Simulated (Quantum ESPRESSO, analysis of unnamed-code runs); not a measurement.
## InP (F-43m):Mg_In (−1), modes by finite differences (Quantum ESPRESSO)

Aim: the highest vibrational modes at Mg_In in InP (F-43m), charge −1, from forces under small displacements. Model: a cell of 64 host atoms with 1 In taken out and 1 Mg put in.

Program: Quantum ESPRESSO 7.5. Level of theory: Quantum ESPRESSO plane-wave DFT, PBE, GBRV 1.5 PBE potentials; relaxation and finite-displacement force constants of a defect supercell. Results are calculated unless marked as measured.

## 1. Set-up

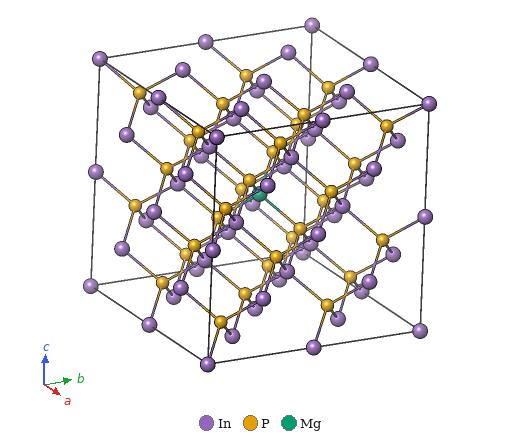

The cell as given, slightly off an axis (indium purple, phosphorus orange, magnesium teal). Bonds to atoms that aren't drawn are left out. Some periodic images of atoms are drawn too.

The cell holds 64 atoms: 31 In, 32 P and 1 Mg. Cell: a = 11.874 Å, b = 11.874 Å, c = 11.874 Å, α = 90.0°, β = 90.0°, γ = 90.0°. It derives from InP. Nearest the centre at fractional (0.500, 0.500, 0.500): Mg57 at 0.04 Å, P8 at 2.56 Å, P53 at 2.57 Å, P31 at 2.59 Å, P46 at 2.59 Å, In59 at 4.17 Å, In42 at 4.18 Å, In27 at 4.18 Å. The cell carries charge −1.

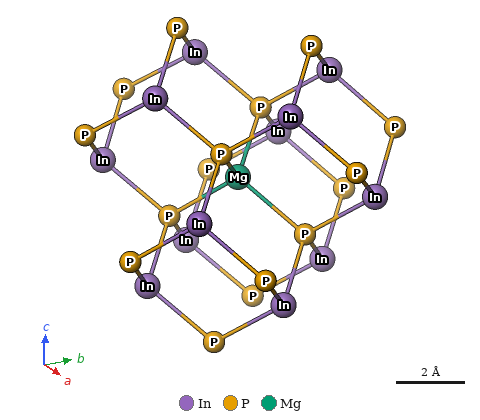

The atoms within 5 Å of the centre.

The host's cell was relaxed beforehand at this level; the supercell's shortest repeat is 11.9 Å, and it is sampled at the zone centre.

## 2. Relaxation

Harmonic modes want a structure without forces; the start is slightly displaced and has no symmetry.

pw.in reads:

```
&CONTROL
  calculation = 'relax'
  prefix = 'pwscf'
  outdir = './tmp'
  pseudo_dir = './pseudo'
  tprnfor = .true.
  disk_io = 'low'
  nstep = 90
  forc_conv_thr = 0.00047
  etot_conv_thr = 0.0001
/
&SYSTEM
  ibrav = 0
  nat = 64
  ntyp = 3
  ecutwfc = 45
  ecutrho = 360
  nbnd = 295
  occupations = 'smearing'
  smearing = 'fd'
  degauss = 0.00073499
  tot_charge = -1
  nosym = .true.
/
&ELECTRONS
  conv_thr = 6d-08
  electron_maxstep = 100
  mixing_beta = 0.5
/
&IONS
  ion_dynamics = 'bfgs'
/
ATOMIC_SPECIES
In   114.8180 in_pbe_v1.4.uspp.F.UPF
P     30.9738 p_pbe_v1.5.uspp.F.UPF
Mg    24.3050 mg_pbe_v1.4.uspp.F.UPF
CELL_PARAMETERS angstrom
  11.8742398762    0.0000000000    0.0000000000
   0.0000000000    0.0000000000  -11.8742398762
   0.0000000000   11.8742398762    0.0000000000
ATOMIC_POSITIONS crystal
In    -0.0010130309    0.0003137400   -0.0016729816
In     0.0005311227    0.2498614146    0.2514350980
In     0.2493018745   -0.0009458447    0.2490086350
In     0.2520651213    0.2515579886    0.0003445721
P      0.1237894823    0.1247437110    0.3770212061
P      0.1228119001    0.3764694321    0.1248942717
P      0.3742050589    0.1259010851    0.1243835321
P      0.3756990491    0.3757445924    0.3749203074
In     0.0005174704    0.0020755308    0.5010483054
In    -0.0003243114    0.2502187364    0.7487610819
In     0.2483711563    0.0000478587    0.7500261369
In     0.2496155488    0.2505004830    0.4986762186
P      0.1236213910    0.1247160420    0.8732880478
P      0.1235986262    0.3740947787    0.6264783634
P      0.3724762805    0.1263917311    0.6253437637
P      0.3750417592    0.3775118616    0.8750551176
In    -0.0002948684    0.4987847636   -0.0003231239
In    -0.0014924494    0.7513882650    0.2509323231
In     0.2495815005    0.4981699065    0.2489382817
In     0.2507177888    0.7491891064    0.0030718587
P      0.1260674276    0.6257662952    0.3760619832
P      0.1249115374    0.8755009383    0.1267058636
P      0.3752384989    0.6242304141    0.1249731897
P      0.3745390331    0.8746938144    0.3748075306
In     0.0001301428    0.4988684121    0.4989073329
In    -0.0016402918    0.7516200933    0.7484827043
In     0.2512215169    0.5012266508    0.7495444655
In     0.2485649337    0.7513325156    0.5005319892
P      0.1233930615    0.6265117276    0.8757756198
P      0.1245926836    0.8755625649    0.6249914586
P      0.3749316664    0.6256529607    0.6266911906
P      0.3734091944    0.8752586685    0.8726797516
In     0.4995550153    0.0005864518    0.0003348731
In     0.4993953653    0.2506565807    0.2490888060
In     0.7502024046   -0.0001268820    0.2495195237
In     0.7524016534    0.2519909778    0.0006052406
P      0.6271898618    0.1261892297    0.3754393675
P      0.6261458194    0.3757771679    0.1250223033
P      0.8741997270    0.1249392142    0.1237450585
P      0.8763501707    0.3744683987    0.3745893816
In     0.5023693888   -0.0003253122    0.4984656820
In     0.4996128970    0.2512958899    0.7486619066
In     0.7499806912    0.0006715249    0.7505480731
In     0.7500687082    0.2496253723    0.5009123220
P      0.6260973378    0.1243835323    0.8755828528
P      0.6273074749    0.3748364470    0.6257872149
P      0.8758968285    0.1254266018    0.6238389274
P      0.8760020273    0.3730440495    0.8757968342
In     0.5000132299    0.4975401622   -0.0018472691
In     0.5013805846    0.7482620062    0.2486625618
In     0.7500409325    0.5005310074    0.2477085749
In     0.7493571330    0.7510005719    0.0020096210
P      0.6246796207    0.6254787331    0.3746503850
P      0.6238453062    0.8736397386    0.1252767591
P      0.8757882328    0.6264524918    0.1238283472
P      0.8751502920    0.8757960497    0.3741074206
Mg     0.4978781447    0.4988420912    0.5024639366
In     0.4987697225    0.7483041183    0.7511472864
In     0.7469814236    0.5004901028    0.7493065517
In     0.7508189002    0.7502910898    0.4998465602
P      0.6249262630    0.6222714290    0.8773411929
P      0.6243370189    0.8715986625    0.6238299327
P      0.8737623486    0.6249537888    0.6242756563
P      0.8756104554    0.8745061024    0.8762999176
K_POINTS gamma
```

Launch:

```sh
$ OMP_NUM_THREADS=1 mpirun -n 4 pw.x -in pw.in > pw.out
```

The log of the run:

```text
[shortened: banners, details of potentials and solvers, and blank lines are left out]
     gamma-point specific algorithms are used
     one sub-group per band group will be used
     scalapack distributed-memory algorithm (size of sub-group:  2*  2 procs)
     bravais-lattice index     =            0
     lattice parameter (alat)  =      22.4391  a.u.
     unit-cell volume          =   11298.3248 (a.u.)^3
     number of atoms/cell      =           64
     number of atomic types    =            3
     number of electrons       =       574.00
     number of Kohn-Sham states=          295
     kinetic-energy cutoff     =      45.0000  Ry
     charge density cutoff     =     360.0000  Ry
     scf convergence threshold =      6.0E-08
     mixing beta               =       0.5000
     number of iterations used =            8  plain     mixing
     energy convergence thresh.=      1.0E-04
     force convergence thresh. =      4.7E-04
     Exchange-correlation=  SLA  PW   PBX  PBC
                           (   1   4   3   4   0   0   0)
     nstep                     =           90
     crystal axes: (cart. coord. in units of alat)
               a(1) = (   1.000000   0.000000   0.000000 )
               a(2) = (   0.000000   0.000000  -1.000000 )
               a(3) = (   0.000000   1.000000   0.000000 )
     PseudoPot. # 1 for In read from file:
     in_pbe_v1.4.uspp.F.UPF
     Pseudo is Ultrasoft + core correction, Zval = 13.0
[...]
PseudoPot. # 2 for P  read from file:
     p_pbe_v1.5.uspp.F.UPF
     Pseudo is Ultrasoft + core correction, Zval =  5.0
[...]
PseudoPot. # 3 for Mg read from file:
     mg_pbe_v1.4.uspp.F.UPF
     Pseudo is Ultrasoft, Zval = 10.0
[...]
atomic species   valence    mass     pseudopotential
     In               13.00   114.81800     In( 1.00)
     P                 5.00    30.97380     P ( 1.00)
     Mg               10.00    24.30500     Mg( 1.00)
     No symmetry found
     site n.     atom                  positions (alat units)
         1        In     tau(   1) = (  -0.0010130  -0.0016730  -0.0003137  )
         2        In     tau(   2) = (   0.0005311   0.2514351  -0.2498614  )
         3        In     tau(   3) = (   0.2493019   0.2490086   0.0009458  )
         4        In     tau(   4) = (   0.2520651   0.0003446  -0.2515580  )
[...]
number of k points=     1  Fermi-Dirac smearing, width (Ry)=  0.0007
                       cart. coord. in units 2pi/alat
        k(    1) = (   0.0000000   0.0000000   0.0000000), wk =   2.0000000
     Dense  grid:   651820 G-vectors     FFT dimensions: ( 135, 135, 135)
     Smooth grid:   230332 G-vectors     FFT dimensions: (  96,  96,  96)
     starting charge     526.1946, renormalised to     574.0000
     Self-consistent Calculation
     iteration #  1     ecut=    45.00 Ry     beta= 0.50
     total energy              =   -4733.39858734 Ry
     estimated scf accuracy    <      78.25928191 Ry
     iteration #  2     ecut=    45.00 Ry     beta= 0.50
     total energy              =   -4758.68607231 Ry
     estimated scf accuracy    <       7.20207680 Ry
     iteration #  3     ecut=    45.00 Ry     beta= 0.50
     total energy              =   -4759.64208381 Ry
     estimated scf accuracy    <       2.03027716 Ry
[...]
estimated scf accuracy    <       0.00014767 Ry
     iteration # 10     ecut=    45.00 Ry     beta= 0.50
     total energy              =   -4760.07990366 Ry
     estimated scf accuracy    <       0.00002955 Ry
[... 135 further cycles ...]
     iteration #  7     ecut=    45.00 Ry     beta= 0.50
     total energy              =   -4760.09684353 Ry
     estimated scf accuracy    <          1.6E-09 Ry
     iteration #  8     ecut=    45.00 Ry     beta= 0.50
     End of self-consistent calculation
          k = 0.0000 0.0000 0.0000 ( 28778 PWs)   bands (ev):
   -68.3393 -35.1137 -35.1134 -35.1133  -7.9055  -7.9053  -7.9051  -7.8683
    -7.8683  -7.8680  -7.8679  -7.8677  -7.8677  -7.8598  -7.8516  -7.8513
    -7.8510  -7.8396  -7.8393  -7.8286  -7.8251  -7.8248  -7.8247  -7.8245
    -7.8243  -7.8241  -7.8226  -7.8225  -7.8224  -7.8074  -7.8071  -7.7766
[...]
the Fermi energy is     6.7265 ev
!    total energy              =   -4760.09684353 Ry
     estimated scf accuracy    <          3.8E-10 Ry
     smearing contrib. (-TS)   =      -0.00000000 Ry
     internal energy E=F+TS    =   -4760.09684353 Ry
     The total energy is F=E-TS. E is the sum of the following terms:
     one-electron contribution =   -1901.96150953 Ry
     hartree contribution      =    1322.86506413 Ry
     xc contribution           =   -1378.90262100 Ry
     ewald contribution        =   -2802.09777713 Ry
     convergence has been achieved in   8 iterations
     Forces acting on atoms (cartesian axes, Ry/au):
     atom    1 type  1   force =    -0.00019796    0.00001054    0.00005518
     atom    2 type  1   force =     0.00002908    0.00012808   -0.00029278
     atom    3 type  1   force =    -0.00016674   -0.00013841    0.00027050
     atom    4 type  1   force =     0.00020009    0.00023919   -0.00000515
[...]
Total force =     0.002037     Total SCF correction =     0.000081
     Energy error            =      1.1E-05 Ry
     Gradient error          =      5.0E-04 Ry/Bohr
     number of scf cycles    =  15
     number of bfgs steps    =  14
     energy             old  =   -4760.0968325674 Ry
     energy             new  =   -4760.0968435317 Ry
     CASE: energy            _new < energy            _old
     new trust radius        =       0.0020578068 bohr
     new conv_thr            =       0.0000000006 Ry
ATOMIC_POSITIONS (crystal)
In               0.0000181683       -0.0000193480       -0.0001969919
In              -0.0002362467        0.2502628167        0.2502591578
In               0.2504714573        0.0001296100        0.2504706934
In               0.2502210290        0.2506594281       -0.0003496844
[...]
Self-consistent Calculation
     iteration #  1     ecut=    45.00 Ry     beta= 0.50
     total energy              =   -4760.09684744 Ry
     estimated scf accuracy    <       0.00000738 Ry
     iteration #  2     ecut=    45.00 Ry     beta= 0.50
     total energy              =   -4760.09684844 Ry
     estimated scf accuracy    <       0.00001309 Ry
     iteration #  3     ecut=    45.00 Ry     beta= 0.50
     total energy              =   -4760.09685060 Ry
     estimated scf accuracy    <       0.00000038 Ry
[...]
estimated scf accuracy    <       0.00000002 Ry
     iteration #  6     ecut=    45.00 Ry     beta= 0.50
     total energy              =   -4760.09685078 Ry
     estimated scf accuracy    <          6.6E-09 Ry
     iteration #  7     ecut=    45.00 Ry     beta= 0.50
     total energy              =   -4760.09685078 Ry
     estimated scf accuracy    <          1.3E-09 Ry
     iteration #  8     ecut=    45.00 Ry     beta= 0.50
     End of self-consistent calculation
          k = 0.0000 0.0000 0.0000 ( 28778 PWs)   bands (ev):
   -68.3394 -35.1137 -35.1135 -35.1134  -7.9055  -7.9052  -7.9050  -7.8685
    -7.8685  -7.8682  -7.8681  -7.8678  -7.8677  -7.8598  -7.8518  -7.8516
    -7.8511  -7.8398  -7.8394  -7.8286  -7.8251  -7.8249  -7.8248  -7.8244
    -7.8243  -7.8241  -7.8228  -7.8227  -7.8225  -7.8075  -7.8070  -7.7763
[...]
the Fermi energy is     6.7265 ev
!    total energy              =   -4760.09685078 Ry
     estimated scf accuracy    <          1.7E-10 Ry
     smearing contrib. (-TS)   =      -0.00000000 Ry
     internal energy E=F+TS    =   -4760.09685078 Ry
     The total energy is F=E-TS. E is the sum of the following terms:
     one-electron contribution =   -1901.97118442 Ry
     hartree contribution      =    1322.86966255 Ry
     xc contribution           =   -1378.90266813 Ry
     ewald contribution        =   -2802.09266078 Ry
     convergence has been achieved in   8 iterations
     Forces acting on atoms (cartesian axes, Ry/au):
     atom    1 type  1   force =    -0.00010370    0.00005360    0.00008436
     atom    2 type  1   force =     0.00000083    0.00008940   -0.00027881
     atom    3 type  1   force =    -0.00019871   -0.00006902    0.00032536
     atom    4 type  1   force =     0.00009699    0.00014758   -0.00008795
[...]
Total force =     0.001837     Total SCF correction =     0.000046
     Energy error            =      7.3E-06 Ry
     Gradient error          =      4.2E-04 Ry/Bohr
     bfgs converged in  16 scf cycles and  15 bfgs steps
     (criteria: energy <  1.0E-04 Ry, force <  4.7E-04 Ry/Bohr)
     End of BFGS Geometry Optimization
     Final energy             =   -4760.0968507826 Ry
Begin final coordinates
ATOMIC_POSITIONS (crystal)
In               0.0000181683       -0.0000193480       -0.0001969919
In              -0.0002362467        0.2502628167        0.2502591578
In               0.2504714573        0.0001296100        0.2504706934
In               0.2502210290        0.2506594281       -0.0003496844
[...]
End final coordinates
   JOB DONE.
```

Wall time 61 min (4 MPI ranks of Arm Neoverse N1, shared host); peak memory 3.8 GiB; 4.1 h of CPU time.

The steps of the relaxation:

| step | energy less that of the first step (eV) |
| --- | --- |
| 0 | 0.0000 |
| 1 | -0.0908 |
| 2 | -0.1601 |
| 3 | -0.2084 |
| 4 | -0.2143 |
| 5 | -0.2210 |
| 6 | -0.2257 |
| 7 | -0.2276 |
| 8 | -0.2284 |
| 9 | -0.2291 |
| 10 | -0.2296 |
| 11 | -0.2299 |
| 12 | -0.2301 |
| 13 | -0.2303 |
| 14 | -0.2304 |
| 15 | -0.2305 |

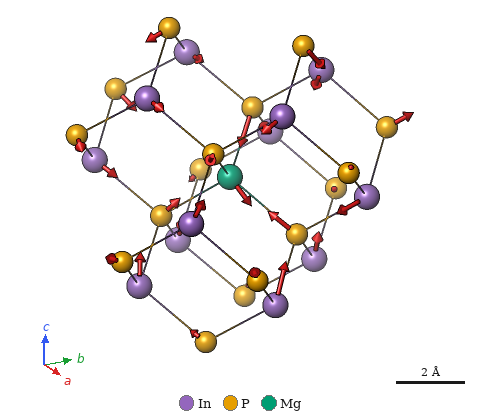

Displacements in the relaxation near the centre, exaggerated; the longest in the cell stands for 0.07 Å.

The atoms that moved most (Å):

| atom | dx | dy | dz | length |
| --- | --- | --- | --- | --- |
| P46 | -0.052 | -0.031 | -0.025 | 0.065 |
| In51 | -0.019 | 0.044 | -0.023 | 0.053 |
| P31 | 0.020 | -0.040 | 0.027 | 0.053 |
| In28 | 0.035 | 0.024 | 0.030 | 0.052 |
| P61 | -0.002 | -0.034 | -0.032 | 0.047 |
| In60 | -0.030 | -0.028 | 0.021 | 0.046 |
| P53 | -0.019 | 0.026 | 0.029 | 0.043 |
| In36 | -0.033 | -0.007 | 0.018 | 0.039 |

From the first step to the last the energy fell by 0.231 eV, and the largest move was 0.07 Å (P46).

## 3. Displaced atoms

Forces at +u and −u give one row of force constants by a central difference; the threshold is tighter, since small differences of forces are read.

5 atoms, those nearest to the centre (P8, P31, P46, P53 and Mg57) are moved by ±0.015 Å along x, y and z, one at a time: 30 runs. The first:

pw.in reads:

```
&CONTROL
  calculation = 'scf'
  prefix = 'pwscf'
  outdir = './tmp'
  pseudo_dir = './pseudo'
  tprnfor = .true.
  disk_io = 'low'
/
&SYSTEM
  ibrav = 0
  nat = 64
  ntyp = 3
  ecutwfc = 45
  ecutrho = 360
  nbnd = 295
  occupations = 'smearing'
  smearing = 'fd'
  degauss = 0.00073499
  tot_charge = -1
  nosym = .true.
/
&ELECTRONS
  conv_thr = 1d-09
  electron_maxstep = 100
  mixing_beta = 0.5
  startingpot = 'file'
  startingwfc = 'file'
/
ATOMIC_SPECIES
In   114.8180 in_pbe_v1.4.uspp.F.UPF
P     30.9738 p_pbe_v1.5.uspp.F.UPF
Mg    24.3050 mg_pbe_v1.4.uspp.F.UPF
CELL_PARAMETERS angstrom
  11.8742398762    0.0000000000    0.0000000000
   0.0000000000    0.0000000000  -11.8742398762
   0.0000000000   11.8742398762    0.0000000000
ATOMIC_POSITIONS crystal
In     0.0000181683   -0.0000193480   -0.0001969919
In    -0.0002362467    0.2502628167    0.2502591578
[... 5 atom lines left out ...]
P      0.3780030313    0.3769953259    0.3767697842
[... 22 atom lines left out ...]
P      0.3766260974    0.6234039157    0.6232822265
[... 12 atom lines left out ...]
In     0.7484071887    0.2517849972    0.5023229387
[... 1 atom line left out ...]
P      0.6229698852    0.3769113251    0.6231648307
[... 6 atom lines left out ...]
P      0.6230592717    0.6230575580    0.3768472575
[... 3 atom lines left out ...]
Mg     0.4997663600    0.5001271393    0.5001333850
[... 6 atom lines left out ...]
P      0.8745392499    0.8750192931    0.8748503727
K_POINTS gamma
```

The log of the run:

```text
[shortened: banners, details of potentials and solvers, and blank lines are left out]
[banner, memory and clock lines left out]
     gamma-point specific algorithms are used
     one sub-group per band group will be used
     bravais-lattice index     =            0
     lattice parameter (alat)  =      22.4391  a.u.
     unit-cell volume          =   11298.3248 (a.u.)^3
     number of atoms/cell      =           64
     number of atomic types    =            3
     number of electrons       =       574.00
     number of Kohn-Sham states=          295
     kinetic-energy cutoff     =      45.0000  Ry
     charge density cutoff     =     360.0000  Ry
     scf convergence threshold =      1.0E-09
     mixing beta               =       0.5000
     number of iterations used =            8  plain     mixing
     Exchange-correlation=  SLA  PW   PBX  PBC
                           (   1   4   3   4   0   0   0)
     crystal axes: (cart. coord. in units of alat)
[...]
The initial density is read from file :
     ./tmp/pwscf.save/charge-density
     Self-consistent Calculation
     iteration #  1     ecut=    45.00 Ry     beta= 0.50
     total energy              =   -4760.09453227 Ry
     estimated scf accuracy    <       0.00651523 Ry
     iteration #  2     ecut=    45.00 Ry     beta= 0.50
[...]
total energy              =   -4760.09677640 Ry
     estimated scf accuracy    <          2.1E-09 Ry
     iteration # 11     ecut=    45.00 Ry     beta= 0.50
[...]
k = 0.0000 0.0000 0.0000 ( 28778 PWs)   bands (ev):
   -68.3324 -35.1070 -35.1067 -35.1062  -7.9057  -7.9054  -7.9051  -7.8688
[...]
the Fermi energy is     6.7268 ev
!    total energy              =   -4760.09677640 Ry
     estimated scf accuracy    <          8.8E-10 Ry
[...]
convergence has been achieved in  11 iterations
     Forces acting on atoms (cartesian axes, Ry/au):
     atom    1 type  1   force =    -0.00012369    0.00005981    0.00008001
[...]
Total force =     0.006549     Total SCF correction =     0.000110
```

Elapsed: 3.9 min, on 4 MPI ranks; peak memory 3.9 GiB.

Force on Mg57 when it is itself moved (eV/Å):

| move | Fx | Fy | Fz |
| --- | --- | --- | --- |
| −x | 0.0941 | -0.0008 | -0.0008 |
| +x | -0.0949 | -0.0010 | -0.0011 |
| −y | -0.0004 | 0.0938 | -0.0009 |
| +y | -0.0005 | -0.0954 | -0.0010 |
| −z | -0.0003 | -0.0009 | 0.0935 |
| +z | -0.0005 | -0.0009 | -0.0956 |

The 30 runs took 2 h together.

## 4. The modes

The force constants among the moved atoms are symmetrised, corrected on the diagonal by the sum over all atoms, weighted by the masses and diagonalised.

Frequencies (cm⁻¹): 160, 160, 161, 282, 282, 282, 283, 295, 295, 295, 295, 295, 342, 342, 342.

The highest, neighbours within 1.3 cm⁻¹ together:

| mode (cm⁻¹) | modes | mostly on | share |
| --- | --- | --- | --- |
| 342 | 3 | Mg57 and 4 P | 1.00 |
| 295 | 5 | 4 P atoms | 1.00 |
| 283 | 4 | 4 P atoms | 1.00 |

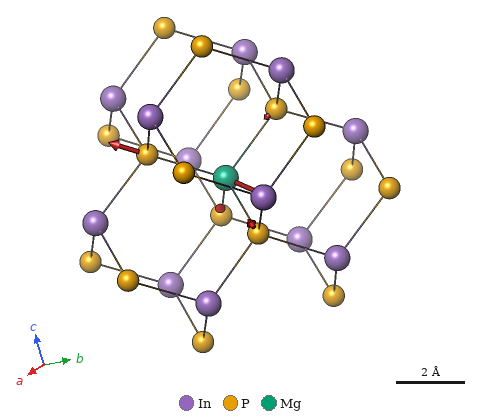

Displacements in the mode at 342 cm⁻¹; arrows are exaggerated.

## 5. Summary of results

| Property | Result |
| --- | --- |
| atoms displaced | 5 |
| highest modes | 342 (3 modes), 295 (5 modes), 283 (4 modes) cm⁻¹ |
| highest mode lies on | Mg57 and 4 P, share 1.00 |

The highest mode lies at 342 cm⁻¹, with a share of 1.00 on Mg57 and 4 P. In the relaxed cell the nearest neighbours of Mg57 are P46 at 2.53 Å, P53 at 2.53 Å and P8 at 2.53 Å. The host's spectrum isn't part of this session; modes inside it are discrete here only because the other atoms are held. The runs told in this session's steps took 3 h of wall time together, on 4 MPI ranks. Limits: harmonic modes at zero temperature, one cell at the zone centre, and PBE's own bond lengths, which move frequencies by a few per cent; hydrogen in a bridge or a short hydrogen bond is strongly anharmonic, and modes on the outer displaced atoms depend on the cut.

[Logs are printed without paths, hosts, clocks, repeated set-up lines and the standing remarks that a program may print on its own settings, such as how far it seeks lower states.]

[Hosts, paths, dates, database ids (printed as entryN), source tags and the programs' standing remarks are cut or masked in the printed files.]
